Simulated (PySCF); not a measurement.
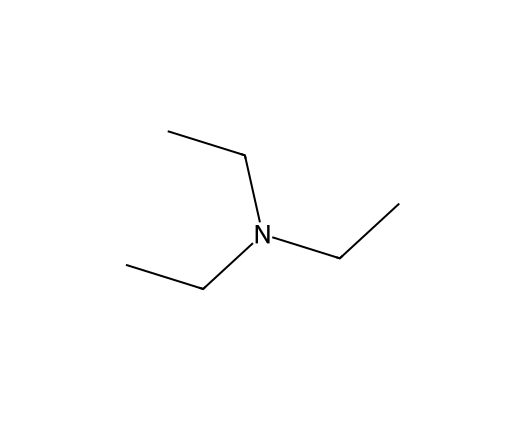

The picture comes from a calculation with PySCF.

Skeletal drawing of a molecule.

**Write the SMILES.**

CCN(CC)CC

**Give the formula, hydrogens included.**

C6H15N.

Run time: the PBE0-D3(BJ)/def2-SVP geometry optimisation behind this (22 atoms in its input) took 4.1 min on one thread (processor not recorded).
